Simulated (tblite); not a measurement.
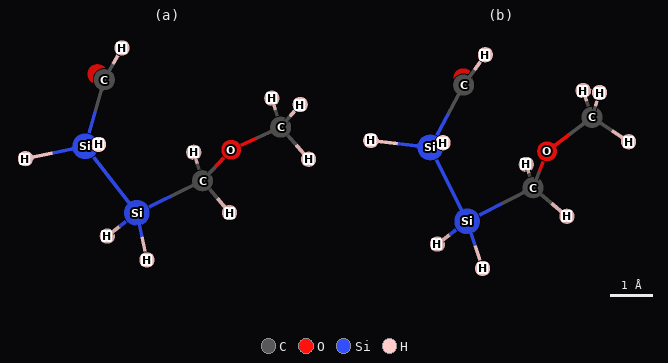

The structure of C₃H₁₀O₂Si₂ before (left) and after (right) a relaxation, at one scale.

The picture is a ball-and-stick view, seen at a tilt.

Theory: GFN2-xTB geometry optimisation, gas phase in tblite. 

### Summarise the run.

The energy falls by 33.5 kJ/mol in 119 geometry steps. The atom that moves furthest after the best rigid fit is an H atom (0.91 Å). By element the largest moves are H 0.91 Å, O 0.79 Å, C 0.63 Å, Si 0.28 Å. Near-neighbour distances that change, for instance: C–Si 1.860 → 1.913 Å, C–Si 1.875 → 1.920 Å, H–Si 1.498 → 1.470 Å, C–O 1.446 → 1.421 Å. Bond angles that change, for instance: O–C–Si 115.8° → 102.9°, C–Si–Si 107.7° → 99.0°, Si–Si–H 111.2° → 119.5°.

Timing: the GFN2-xTB geometry optimisation behind this (17 atoms in its input) needed 1.4 s of wall time on one thread of Arm Neoverse N1, with a peak memory of 0.18 GiB. The host was shared with other jobs, which can slow a run.
